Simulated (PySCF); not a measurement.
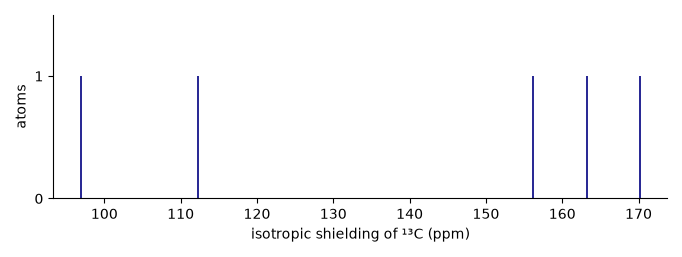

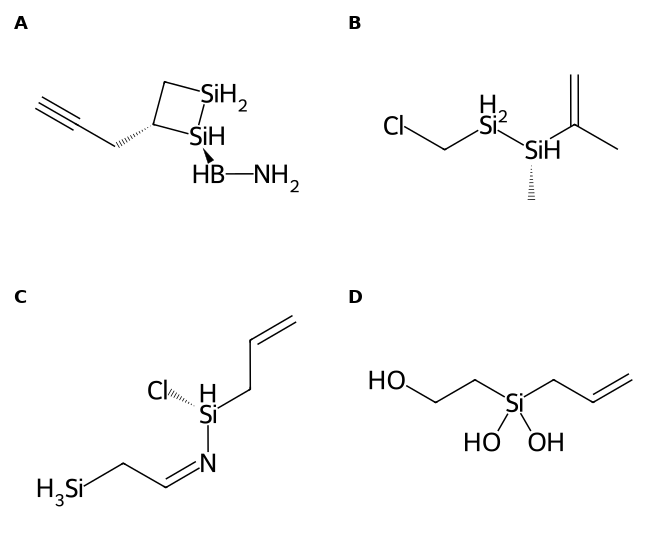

The sticks are computed shieldings of one of the molecules, for one fixed geometry (GFN2-xTB) with near-equal lines merged to their mean. Low shielding means a high chemical shift. Method: GIAO PBE0/pcSseg-1 NMR shielding, non-relativistic, gas phase (PySCF 2.14.0).

> Which molecule gives this pattern?

A, `C#CC[C@@H]1C[SiH2][Si@H]1BN`. Its 5 C atoms give lines at 97.0, 112.3, 156.1, 163.3, 170.1 ppm.

The geometry is semi-empirical. Around B, Si such bond lengths and angles can be off by a tenth of an ångström or more and by several degrees, and values that hang on the shape move with them.

Run times: 4 timed runs behind this (PBE0/pcSseg-1 NMR shielding; inputs of 21 atoms) needed 78 s to 2.6 min of wall time each, on one thread of AMD EPYC or Intel Xeon at 2.5 GHz. The hosts were shared, so the times are rough.
